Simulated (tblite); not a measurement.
# Run report: C4H11NOSi, geometry relaxation

- system: C4H11NOSi, SMILES C=CC[Si@@H](O)NC
- method: GFN2-xTB geometry optimisation, gas phase (tblite 0.8.0)

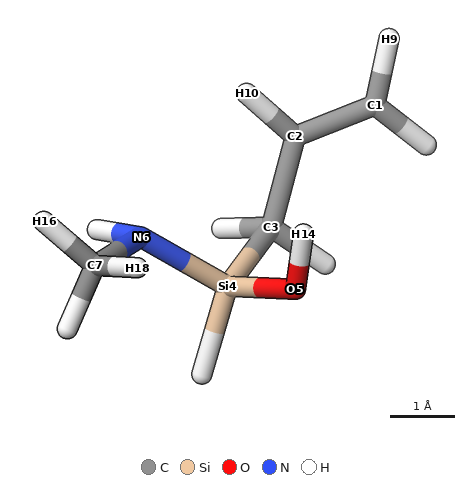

Figure 1. The structure as given in the input (stick view, seen at a tilt; atoms are numbered from 1 in the order of the input).

The input:
```
{"job": {"xc": "GFN2-xTB", "basis": "xTB", "kind": "relax"}, "charge": 0, "multiplicity": 1}
C      2.647100    -1.829300    -0.063100
C      1.735900    -0.978800    -0.599000
C      0.315000    -1.351800    -0.872300
Si    -0.984400    -0.292900    -0.003500
O     -0.840400    -0.319500     1.659500
N     -0.815000     1.348500    -0.388300
C     -1.637000     2.413800     0.166900
H      2.385200    -2.841600     0.209200
H      3.667200    -1.512100     0.114000
H      2.054500     0.025600    -0.843000
H      0.140300    -1.260900    -1.958000
H      0.118500    -2.401900    -0.618600
H     -2.355400    -0.692400    -0.380200
H     -0.047900     0.142900     1.976900
H     -0.838400     1.439700    -1.397800
H     -1.300200     3.379500    -0.200500
H     -2.688900     2.293200    -0.106000
H     -1.564800     2.444200     1.262900
```

The first line tells a small driver script what to run in tblite; the rest is the geometry in Å.

Hardware: 1 CPU thread, shared host.

Launched with:
```bash
OMP_NUM_THREADS=1 python <driver script> task.json out
```

What the program printed:
```
step      E/eV     max force
  0    -623.28682    2.057
  1    -623.37541    1.656
  2    -623.41189    0.531
  3    -623.42948    0.456
  4    -623.47153    0.546
  5    -623.49369    0.446
  6    -623.51434    0.337
  7    -623.52966    0.305
  8    -623.54366    0.311
  9    -623.55294    0.275
 10    -623.55854    0.206
 11    -623.56236    0.136
 12    -623.56566    0.151
 13    -623.56846    0.127
 14    -623.57066    0.117
 15    -623.57240    0.102
 16    -623.57395    0.118
 17    -623.57540    0.131
 18    -623.57680    0.104
 19    -623.57823    0.127
 20    -623.57978    0.125
 21    -623.58158    0.115
 22    -623.58369    0.135
 23    -623.58603    0.135
 24    -623.58835    0.118
 25    -623.59039    0.114
 26    -623.59227    0.111
 27    -623.59427    0.129
 28    -623.59645    0.149
 29    -623.59864    0.110
 30    -623.60061    0.110
 31    -623.60241    0.091
 32    -623.60415    0.123
 33    -623.60590    0.121
 34    -623.60725    0.095
 35    -623.60844    0.070
 36    -623.60951    0.094
 37    -623.61053    0.083
 38    -623.61138    0.063
 39    -623.61204    0.050
 40    -623.61264    0.069
 41    -623.61329    0.074
 42    -623.61393    0.052
 43    -623.61446    0.045
 44    -623.61484    0.042
 45    -623.61515    0.046
 46    -623.61546    0.036
 47    -623.61577    0.042
 48    -623.61604    0.045
 49    -623.61627    0.036
 50    -623.61647    0.036
 51    -623.61670    0.035
 52    -623.61696    0.043
 53    -623.61726    0.043
 54    -623.61758    0.041
 55    -623.61790    0.041
 56    -623.61823    0.045
 57    -623.61858    0.052
 58    -623.61888    0.044
 59    -623.61907    0.029
 60    -623.61920    0.031
 61    -623.61935    0.037
 62    -623.61957    0.052
 63    -623.61985    0.049
 64    -623.62011    0.037
 65    -623.62030    0.037
 66    -623.62048    0.035
 67    -623.62068    0.046
 68    -623.62085    0.040
 69    -623.62095    0.029
 70    -623.62102    0.029
 71    -623.62110    0.028
 72    -623.62123    0.037
 73    -623.62140    0.031
 74    -623.62153    0.028
 75    -623.62163    0.027
 76    -623.62172    0.028
 77    -623.62187    0.037
 78    -623.62204    0.034
 79    -623.62222    0.028
 80    -623.62238    0.036
 81    -623.62256    0.039
 82    -623.62280    0.052
 83    -623.62304    0.051
 84    -623.62323    0.032
 85    -623.62339    0.028
 86    -623.62355    0.033
 87    -623.62373    0.046
 88    -623.62393    0.048
 89    -623.62411    0.036
 90    -623.62423    0.036
 91    -623.62435    0.025
 92    -623.62444    0.022
 93    -623.62453    0.018
 94    -623.62458    0.018
 95    -623.62464    0.021
 96    -623.62471    0.024
 97    -623.62480    0.023
 98    -623.62489    0.028
 99    -623.62495    0.023
100    -623.62500    0.022
101    -623.62506    0.022
102    -623.62514    0.018
103    -623.62520    0.022
104    -623.62525    0.019
105    -623.62528    0.018
106    -623.62531    0.015
107    -623.62535    0.014
108    -623.62540    0.017
109    -623.62546    0.019
110    -623.62554    0.025
111    -623.62563    0.024
112    -623.62570    0.017
113    -623.62575    0.015
114    -623.62580    0.014
115    -623.62584    0.018
116    -623.62589    0.015
117    -623.62592    0.011
118    -623.62594    0.010
119    -623.62596    0.010
120    -623.62598    0.012
121    -623.62599    0.010
122    -623.62600    0.007
123    -623.62601    0.007
124    -623.62603    0.008
125    -623.62604    0.010
126    -623.62606    0.012
127    -623.62607    0.010
128    -623.62609    0.012
129    -623.62612    0.014
130    -623.62615    0.019
131    -623.62618    0.019
132    -623.62622    0.017
133    -623.62625    0.016
134    -623.62628    0.014
135    -623.62631    0.014
136    -623.62633    0.013
137    -623.62635    0.010
138    -623.62637    0.007
139    -623.62638    0.009
140    -623.62639    0.011
141    -623.62640    0.009
142    -623.62641    0.010
143    -623.62642    0.006
144    -623.62643    0.007
145    -623.62643    0.006
146    -623.62644    0.007
147    -623.62645    0.008
148    -623.62645    0.005
149    -623.62645    0.004
150    -623.62645    0.004
151    -623.62646    0.005
152    -623.62646    0.005
153    -623.62647    0.005
154    -623.62647    0.005
155    -623.62648    0.006
156    -623.62649    0.007
157    -623.62650    0.009
158    -623.62651    0.008
159    -623.62652    0.011
160    -623.62654    0.012
161    -623.62655    0.011
162    -623.62657    0.010
163    -623.62659    0.009
164    -623.62661    0.010
165    -623.62662    0.009
166    -623.62663    0.006
167    -623.62664    0.004
168    -623.62664    0.004
169    -623.62665    0.003
```

Trajectory as extended XYZ (Å, eV, eV/Å), 12 frames, from step=0 to step=169:
```
18
Properties=species:S:1:pos:R:3:forces:R:3 step=0 energy=-623.28682
C     2.6471   -1.8293   -0.0631   -1.1590   1.2340  -0.6630
C     1.7359   -0.9788   -0.5990    1.1170  -1.4960   0.8640
C     0.3150   -1.3518   -0.8723    0.2050  -0.1210  -0.5780
Si   -0.9844   -0.2929   -0.0035   -0.6300  -0.5720   1.7330
O    -0.8404   -0.3195    1.6595    0.4450   0.0900  -0.7760
N    -0.8150    1.3485   -0.3883    0.1220   1.2880  -0.8870
C    -1.6370    2.4138    0.1669   -0.0030  -0.0820   0.3260
H     2.3852   -2.8416    0.2092    0.0480   0.1500  -0.0530
H     3.6672   -1.5121    0.1140   -0.2170  -0.1150  -0.0130
H     2.0545    0.0256   -0.8430   -0.1860  -0.0150  -0.0680
H     0.1403   -1.2609   -1.9580    0.0780  -0.0390   0.2820
H     0.1185   -2.4019   -0.6186    0.2380   0.2630  -0.0190
H    -2.3554   -0.6924   -0.3802    0.1620  -0.3440   0.3150
H    -0.0479    0.1429    1.9769   -0.5920  -0.3620  -0.0870
H    -0.8384    1.4397   -1.3978    0.2740   0.3430   0.0100
H    -1.3002    3.3795   -0.2005    0.1250   0.0570  -0.1200
H    -2.6889    2.2932   -0.1060   -0.0510   0.0130   0.0830
H    -1.5648    2.4442    1.2629    0.0230  -0.2940  -0.3470
18
Properties=species:S:1:pos:R:3:forces:R:3 step=15 energy=-623.57240
C     2.6088   -1.7961   -0.0592    0.0050  -0.0640   0.0240
C     1.7218   -0.9815   -0.6012    0.0020   0.0930   0.0430
C     0.3077   -1.3297   -0.8993    0.0300   0.0000  -0.0140
Si   -0.9904   -0.2654    0.0053   -0.0400   0.0100   0.0590
O    -0.8477   -0.3255    1.6232   -0.0150   0.0230   0.0340
N    -0.8311    1.3794   -0.4991    0.0190  -0.0540   0.0390
C    -1.6291    2.4116    0.1318    0.0200   0.0250  -0.0270
H     2.3513   -2.8084    0.2046   -0.0010  -0.0430   0.0170
H     3.6287   -1.5023    0.1314   -0.0610   0.0300   0.0110
H     2.0146    0.0297   -0.8479   -0.0120   0.0700  -0.0720
H     0.1489   -1.2507   -1.9739   -0.0250   0.0330  -0.0550
H     0.1230   -2.3678   -0.6276    0.0220  -0.0340  -0.0140
H    -2.3182   -0.8690   -0.1447    0.0170   0.0040   0.0140
H    -0.1001    0.0642    2.0693    0.0320  -0.0330  -0.0170
H    -0.7020    1.5631   -1.4822   -0.0240  -0.0140  -0.0050
H    -1.2848    3.3988   -0.1759    0.0460  -0.0030  -0.0190
H    -2.6954    2.3272   -0.1067    0.0360   0.0030   0.0050
H    -1.5147    2.3288    1.2111   -0.0510  -0.0460  -0.0220
18
Properties=species:S:1:pos:R:3:forces:R:3 step=30 energy=-623.60061
C     2.5637   -1.7364   -0.0290   -0.0700   0.0360   0.0220
C     1.6952   -0.9297   -0.6129   -0.0540  -0.0210  -0.0810
C     0.2919   -1.3057   -0.9262   -0.1030   0.0250   0.0040
Si   -1.0026   -0.3047    0.0640    0.0100   0.0040  -0.0190
O    -0.8194   -0.3110    1.6804    0.1050  -0.0240  -0.0220
N    -0.8303    1.3168   -0.5035   -0.0470   0.0150   0.0030
C    -1.5896    2.3936    0.0972    0.0130  -0.0180   0.0190
H     2.2779   -2.7401    0.2379    0.0690  -0.0520   0.0600
H     3.5712   -1.4381    0.2058    0.0010  -0.0020  -0.0120
H     1.9823    0.0746   -0.8939    0.0070   0.0350   0.0220
H     0.0900   -1.1382   -1.9857    0.0820  -0.0380   0.0160
H     0.1438   -2.3677   -0.7312   -0.0020   0.0420  -0.0080
H    -2.3307   -0.9215   -0.0370    0.0670   0.0300   0.0300
H     0.0110   -0.0637    2.0842   -0.0700  -0.0270  -0.0570
H    -0.7157    1.4633   -1.4966   -0.0030  -0.0260   0.0640
H    -1.1360    3.3579   -0.1408   -0.0250  -0.0380  -0.0230
H    -2.6355    2.3967   -0.2307    0.0470   0.0690   0.0030
H    -1.5759    2.2604    1.1772   -0.0270  -0.0100  -0.0220
18
Properties=species:S:1:pos:R:3:forces:R:3 step=46 energy=-623.61546
C     2.5227   -1.6898    0.0140   -0.0020   0.0090   0.0070
C     1.6597   -0.9180   -0.6229   -0.0200  -0.0060  -0.0060
C     0.2661   -1.3038   -0.9636   -0.0280   0.0060  -0.0070
Si   -1.0117   -0.3337    0.0797    0.0250  -0.0250  -0.0050
O    -0.7331   -0.3827    1.6805   -0.0020   0.0100  -0.0130
N    -0.8657    1.2842   -0.4947    0.0180  -0.0070  -0.0120
C    -1.5751    2.4020    0.0844    0.0010  -0.0190   0.0010
H     2.2697   -2.6937    0.3128   -0.0090  -0.0150   0.0130
H     3.5182   -1.3573    0.2527    0.0300   0.0000   0.0190
H     1.9479    0.0854   -0.9109   -0.0130   0.0000  -0.0080
H     0.0897   -1.1080   -2.0212   -0.0250  -0.0120   0.0050
H     0.1232   -2.3714   -0.8023    0.0140   0.0220   0.0190
H    -2.3381   -0.9528    0.0570    0.0280   0.0050  -0.0150
H     0.1174   -0.1498    2.0445    0.0080  -0.0020  -0.0240
H    -0.7314    1.4138   -1.4862    0.0020   0.0130   0.0010
H    -1.0270    3.3279   -0.0988    0.0030   0.0150   0.0110
H    -2.5853    2.5086   -0.3225   -0.0290   0.0200   0.0010
H    -1.6562    2.2454    1.1567    0.0020  -0.0140   0.0110
18
Properties=species:S:1:pos:R:3:forces:R:3 step=61 energy=-623.61935
C     2.5036   -1.6711    0.0378   -0.0070   0.0160   0.0050
C     1.6486   -0.9195   -0.6341    0.0030  -0.0100  -0.0110
C     0.2588   -1.3173   -0.9732    0.0030  -0.0080  -0.0110
Si   -1.0064   -0.3296    0.0626    0.0350  -0.0040  -0.0080
O    -0.6958   -0.3694    1.6582   -0.0020   0.0000  -0.0040
N    -0.8723    1.2898   -0.5076    0.0020   0.0240   0.0060
C    -1.5753    2.3992    0.0962   -0.0100   0.0110   0.0070
H     2.2479   -2.6689    0.3559   -0.0020   0.0020   0.0160
H     3.4933   -1.3285    0.2887    0.0170  -0.0080   0.0010
H     1.9362    0.0779   -0.9427   -0.0040  -0.0020  -0.0130
H     0.0739   -1.1518   -2.0341    0.0080   0.0060   0.0090
H     0.1195   -2.3795   -0.7793    0.0040   0.0060   0.0000
H    -2.3237   -0.9618    0.0415   -0.0320   0.0120   0.0150
H     0.1784   -0.1743    1.9883   -0.0190  -0.0050  -0.0120
H    -0.7286    1.4395   -1.4949   -0.0170  -0.0030   0.0070
H    -1.0105    3.3238   -0.0422    0.0060  -0.0080   0.0030
H    -2.5773    2.5411   -0.3232    0.0070  -0.0160  -0.0020
H    -1.6791    2.2066    1.1611    0.0090  -0.0140  -0.0090
18
Properties=species:S:1:pos:R:3:forces:R:3 step=76 energy=-623.62172
C     2.4878   -1.6466    0.0664    0.0070   0.0010   0.0170
C     1.6473   -0.9235   -0.6538    0.0080   0.0010  -0.0060
C     0.2571   -1.3264   -0.9865    0.0110   0.0020   0.0010
Si   -1.0017   -0.3263    0.0451   -0.0180   0.0040  -0.0070
O    -0.6773   -0.3675    1.6377   -0.0180  -0.0060  -0.0060
N    -0.8679    1.2954   -0.5212   -0.0060  -0.0140   0.0090
C    -1.5695    2.3905    0.1101    0.0070  -0.0070   0.0000
H     2.2202   -2.6241    0.4352   -0.0080   0.0130   0.0020
H     3.4791   -1.3019    0.3095    0.0010  -0.0030  -0.0050
H     1.9484    0.0540   -1.0092   -0.0090  -0.0020  -0.0130
H     0.0697   -1.1748   -2.0480    0.0030   0.0040  -0.0090
H     0.1214   -2.3854   -0.7761   -0.0220  -0.0040   0.0020
H    -2.3352   -0.9300    0.0466    0.0250  -0.0050  -0.0110
H     0.2085   -0.2052    1.9520    0.0170   0.0040   0.0160
H    -0.7503    1.4524   -1.5107   -0.0010   0.0080   0.0110
H    -0.9961    3.3149    0.0132    0.0090   0.0010  -0.0150
H    -2.5646    2.5524   -0.3164   -0.0030  -0.0040  -0.0010
H    -1.6859    2.1584    1.1651   -0.0010   0.0070   0.0150
18
Properties=species:S:1:pos:R:3:forces:R:3 step=92 energy=-623.62444
C     2.4652   -1.6046    0.1066   -0.0100   0.0080  -0.0110
C     1.6521   -0.9360   -0.6943    0.0100   0.0000   0.0010
C     0.2570   -1.3333   -1.0100   -0.0080  -0.0010  -0.0010
Si   -0.9948   -0.3312    0.0290   -0.0150  -0.0060   0.0060
O    -0.6762   -0.3892    1.6220    0.0180  -0.0030   0.0060
N    -0.8671    1.2969   -0.5174    0.0070  -0.0090   0.0040
C    -1.5571    2.3880    0.1335    0.0040  -0.0020   0.0020
H     2.1677   -2.5328    0.5684   -0.0080   0.0120  -0.0100
H     3.4641   -1.2646    0.3225    0.0000   0.0050   0.0100
H     1.9812   -0.0062   -1.1410    0.0090   0.0000   0.0070
H     0.0613   -1.1878   -2.0705   -0.0040  -0.0040  -0.0070
H     0.1097   -2.3888   -0.7894    0.0060  -0.0020   0.0080
H    -2.3221   -0.9479    0.0154    0.0020   0.0100   0.0000
H     0.2098   -0.2398    1.9448   -0.0180  -0.0020  -0.0120
H    -0.7591    1.4666   -1.5057    0.0050   0.0040   0.0050
H    -0.9818    3.3113    0.0368    0.0090  -0.0010  -0.0110
H    -2.5564    2.5572   -0.2799   -0.0090  -0.0060  -0.0010
H    -1.6622    2.1485    1.1882    0.0040  -0.0020   0.0050
18
Properties=species:S:1:pos:R:3:forces:R:3 step=107 energy=-623.62535
C     2.4458   -1.5742    0.1209    0.0010  -0.0040   0.0010
C     1.6475   -0.9283   -0.7124   -0.0030  -0.0020   0.0000
C     0.2534   -1.3360   -1.0230    0.0040   0.0030   0.0030
Si   -0.9974   -0.3406    0.0245    0.0040  -0.0030  -0.0030
O    -0.6721   -0.4167    1.6154   -0.0060   0.0060  -0.0020
N    -0.8589    1.2898   -0.5113    0.0070  -0.0060   0.0020
C    -1.5442    2.3831    0.1408    0.0070  -0.0080  -0.0050
H     2.1304   -2.4844    0.6062    0.0100   0.0030   0.0040
H     3.4446   -1.2370    0.3426   -0.0100   0.0070  -0.0020
H     1.9875   -0.0158   -1.1859   -0.0110  -0.0030   0.0050
H     0.0507   -1.2006   -2.0836   -0.0020  -0.0070   0.0070
H     0.1161   -2.3906   -0.7901   -0.0020   0.0040  -0.0130
H    -2.3271   -0.9508    0.0129   -0.0020   0.0050  -0.0060
H     0.2135   -0.2579    1.9334    0.0060  -0.0030   0.0030
H    -0.7428    1.4636   -1.4980   -0.0040   0.0030   0.0060
H    -0.9686    3.3048    0.0331   -0.0020   0.0050  -0.0010
H    -2.5476    2.5494   -0.2645    0.0000  -0.0010   0.0030
H    -1.6394    2.1485    1.1978    0.0030  -0.0010  -0.0020
18
Properties=species:S:1:pos:R:3:forces:R:3 step=122 energy=-623.62600
C     2.4330   -1.5497    0.1330    0.0040   0.0010  -0.0010
C     1.6365   -0.9280   -0.7204    0.0010  -0.0010   0.0030
C     0.2463   -1.3463   -1.0318   -0.0020   0.0020   0.0030
Si   -0.9986   -0.3454    0.0167   -0.0030   0.0060   0.0020
O    -0.6765   -0.4288    1.6078   -0.0030  -0.0020   0.0010
N    -0.8392    1.2871   -0.5082   -0.0060   0.0010  -0.0020
C    -1.5276    2.3765    0.1471    0.0010   0.0000   0.0020
H     2.1248   -2.4524    0.6360   -0.0010   0.0010  -0.0020
H     3.4258   -1.1960    0.3543    0.0040   0.0010   0.0010
H     1.9732   -0.0215   -1.2072   -0.0040  -0.0010  -0.0020
H     0.0416   -1.2149   -2.0922    0.0010  -0.0020   0.0010
H     0.1113   -2.4002   -0.7961    0.0030   0.0000   0.0010
H    -2.3352   -0.9399   -0.0020    0.0000   0.0010  -0.0030
H     0.2106   -0.2793    1.9269    0.0000  -0.0050  -0.0020
H    -0.7259    1.4658   -1.4944   -0.0010  -0.0040  -0.0010
H    -0.9660    3.3049    0.0245   -0.0010  -0.0010  -0.0040
H    -2.5402    2.5268   -0.2420    0.0050   0.0050   0.0010
H    -1.6027    2.1478    1.2070    0.0010  -0.0020   0.0020
18
Properties=species:S:1:pos:R:3:forces:R:3 step=138 energy=-623.62637
C     2.4344   -1.5308    0.1365   -0.0050   0.0020   0.0010
C     1.6319   -0.9215   -0.7203    0.0040  -0.0020  -0.0030
C     0.2440   -1.3512   -1.0267   -0.0020  -0.0020  -0.0010
Si   -1.0084   -0.3474    0.0098   -0.0020  -0.0040   0.0040
O    -0.6950   -0.4367    1.6025    0.0050  -0.0020   0.0030
N    -0.8394    1.2845   -0.5127    0.0010  -0.0040   0.0000
C    -1.5140    2.3776    0.1504    0.0040   0.0010  -0.0010
H     2.1313   -2.4298    0.6495    0.0040  -0.0010  -0.0030
H     3.4266   -1.1709    0.3509   -0.0010   0.0030   0.0020
H     1.9623   -0.0185   -1.2177    0.0000  -0.0010   0.0010
H     0.0400   -1.2326   -2.0886   -0.0040   0.0010  -0.0030
H     0.1148   -2.4035   -0.7807    0.0030  -0.0030   0.0040
H    -2.3485   -0.9340   -0.0212    0.0050  -0.0020  -0.0030
H     0.1980   -0.3266    1.9216   -0.0070   0.0010  -0.0020
H    -0.7314    1.4627   -1.4995   -0.0030   0.0040   0.0010
H    -0.9514    3.3034    0.0159    0.0010   0.0050   0.0000
H    -2.5321    2.5304   -0.2227    0.0010   0.0040   0.0010
H    -1.5720    2.1513    1.2119   -0.0030   0.0000  -0.0010
18
Properties=species:S:1:pos:R:3:forces:R:3 step=153 energy=-623.62647
C     2.4338   -1.5241    0.1367   -0.0020   0.0020   0.0020
C     1.6291   -0.9195   -0.7214    0.0020  -0.0010   0.0010
C     0.2425   -1.3547   -1.0264    0.0030   0.0000  -0.0010
Si   -1.0105   -0.3501    0.0088    0.0000   0.0010  -0.0010
O    -0.6984   -0.4415    1.6015   -0.0020  -0.0010   0.0010
N    -0.8407    1.2822   -0.5128    0.0010   0.0030   0.0000
C    -1.5085    2.3791    0.1510   -0.0010   0.0030   0.0010
H     2.1358   -2.4253    0.6488    0.0000   0.0000   0.0000
H     3.4232   -1.1579    0.3537   -0.0010   0.0000  -0.0040
H     1.9554   -0.0148   -1.2184   -0.0020  -0.0010   0.0000
H     0.0371   -1.2403   -2.0885   -0.0020   0.0010   0.0000
H     0.1163   -2.4063   -0.7758    0.0040   0.0000   0.0000
H    -2.3494   -0.9381   -0.0266   -0.0050  -0.0020   0.0000
H     0.1951   -0.3377    1.9208    0.0000   0.0030   0.0010
H    -0.7347    1.4606   -1.4998    0.0010   0.0000  -0.0020
H    -0.9406    3.3020    0.0168    0.0040  -0.0010   0.0000
H    -2.5255    2.5393   -0.2220    0.0000  -0.0020  -0.0020
H    -1.5686    2.1535    1.2125    0.0000  -0.0040   0.0010
18
Properties=species:S:1:pos:R:3:forces:R:3 step=169 energy=-623.62665
C     2.4374   -1.5094    0.1326    0.0000   0.0000   0.0000
C     1.6246   -0.9150   -0.7249   -0.0020   0.0020   0.0010
C     0.2404   -1.3624   -1.0235    0.0010   0.0000   0.0000
Si   -1.0196   -0.3579    0.0037    0.0020  -0.0010  -0.0020
O    -0.7228   -0.4493    1.5994   -0.0010   0.0000  -0.0010
N    -0.8396    1.2745   -0.5144   -0.0010   0.0000   0.0010
C    -1.4930    2.3759    0.1561   -0.0010   0.0000   0.0000
H     2.1488   -2.4106    0.6500    0.0000   0.0010  -0.0010
H     3.4249   -1.1345    0.3433   -0.0010   0.0000  -0.0020
H     1.9417   -0.0098   -1.2269   -0.0010  -0.0020  -0.0010
H     0.0323   -1.2574   -2.0862    0.0000   0.0000   0.0010
H     0.1231   -2.4133   -0.7654   -0.0010   0.0010   0.0020
H    -2.3594   -0.9441   -0.0408    0.0020   0.0010  -0.0010
H     0.1639   -0.3230    1.9292    0.0020  -0.0010   0.0020
H    -0.7351    1.4551   -1.5011    0.0020   0.0000   0.0010
H    -0.9104    3.2910    0.0310   -0.0010  -0.0010   0.0000
H    -2.5063    2.5541   -0.2189    0.0010   0.0000   0.0000
H    -1.5598    2.1424    1.2156   -0.0010   0.0000  -0.0010
```

Results in brief:

| quantity | value |
| --- | --- |
| outcome | converged |
| total energy | −623.6266 eV |
| wall time | 0.87 s |
| peak memory | 0.2 GiB |

Hardware used: one thread of Intel Xeon Platinum 8581C. The machine was shared with other jobs.
